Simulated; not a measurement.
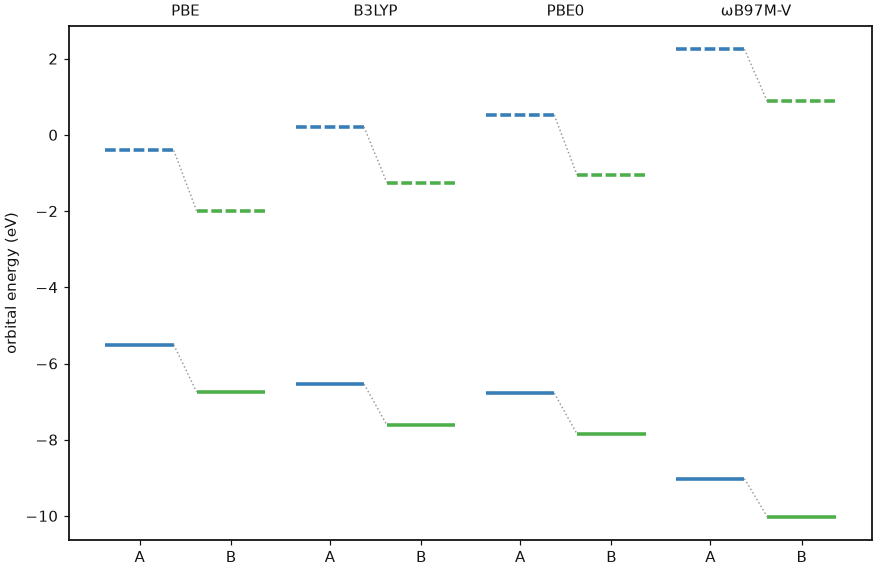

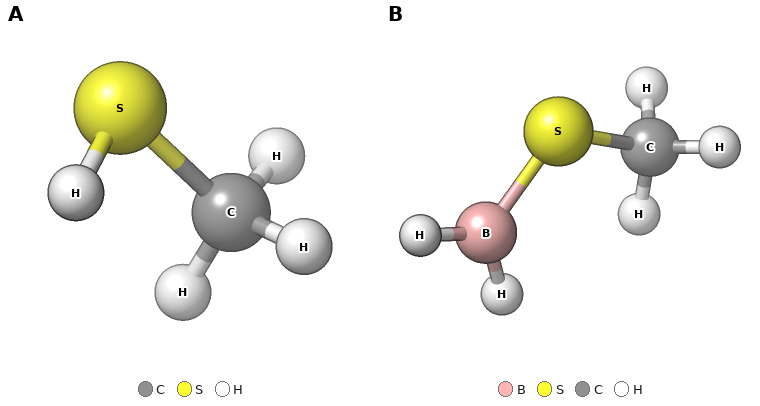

One change: A, CH₄S (SMILES CS), becomes B, CH₅BS (SMILES BSC). H on S is replaced by BH₂. HOMO (solid) and LUMO (dashed) computed in def2-TZVPP at PBE0-D4/def2-TZVP geometries, both minima by their frequencies, gas phase. Empty levels above zero depend strongly on the basis.

**What does the change do to HOMO and LUMO?**

PBE: the HOMO falls by 1.23 eV, the LUMO falls by 1.59 eV, and the separation goes from 5.11 to 4.75 eV. B3LYP: the HOMO falls by 1.07 eV, the LUMO falls by 1.46 eV, and the separation goes from 6.75 to 6.36 eV. PBE0: the HOMO falls by 1.07 eV, the LUMO falls by 1.58 eV, and the separation goes from 7.30 to 6.80 eV. ωB97M-V: the HOMO falls by 1.00 eV, the LUMO falls by 1.37 eV, and the separation goes from 11.27 to 10.90 eV.

**Do the functionals agree on the effect?**

They agree on the direction for both levels; the HOMO shift lies between −1.23 and −1.00 eV and the LUMO shift between −1.59 and −1.37 eV, while the separations themselves differ by up to 6.2 eV between functionals.
